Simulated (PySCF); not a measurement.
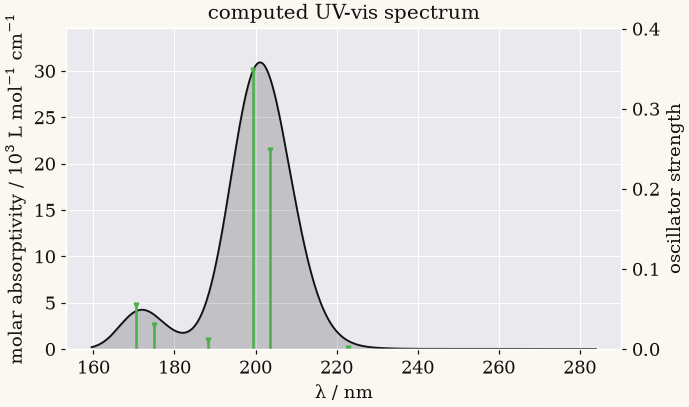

Computed absorption of C₅H₉BO₂, SMILES C[C@@H]1C/C1=C\B(O)O. Vertical TDDFT excitations, B3LYP/def2-SVPD (IEF-PCM benzene), PySCF 2.14.0, at a PBE0-D3(BJ)/def2-SVP geometry (no frequency check). Only the first 6 singlet excitations are included; each is broadened by a Gaussian of 1/e half-width 0.30 eV. Sticks give oscillator strengths (right axis).

Does any vertical transition fall in the visible?

Answer. No singlet lies below 3.1 eV (beyond 400 nm), so at this level no vertical transition falls in the visible.

Which of the computed transitions is the brightest, and what character does the calculation give it?

Answer. S3 at 6.22 eV (199 nm), f = 0.348, mixed, the largest part being HOMO → LUMO (49 %).

List the transitions behind the spectrum.

Answer.
| state | E (eV) | λ (nm) | f | main character |
| --- | --- | --- | --- | --- |
| S1 | 5.57 | 223 | 0.002 | HOMO−1 → LUMO (98 %) |
| S2 | 6.09 | 204 | 0.248 | HOMO−2 → LUMO (52 %) |
| S3 | 6.22 | 199 | 0.348 | HOMO → LUMO (49 %) |
| S4 | 6.58 | 188 | 0.012 | HOMO → LUMO+1 (98 %) |
| S5 | 7.09 | 175 | 0.030 | HOMO−1 → LUMO+1 (96 %) |
| S6 | 7.27 | 171 | 0.055 | HOMO−3 → LUMO (94 %) |

Known limits of this run: one conformer of a flexible molecule; core orbitals are frozen in the response.

The TDDFT B3LYP/def2-SVPD run behind this (17 atoms in its input) needed 80 s of wall time on one thread of Arm Neoverse N1, with a peak memory of 1 GiB. The host was shared with other jobs, which can slow a run.
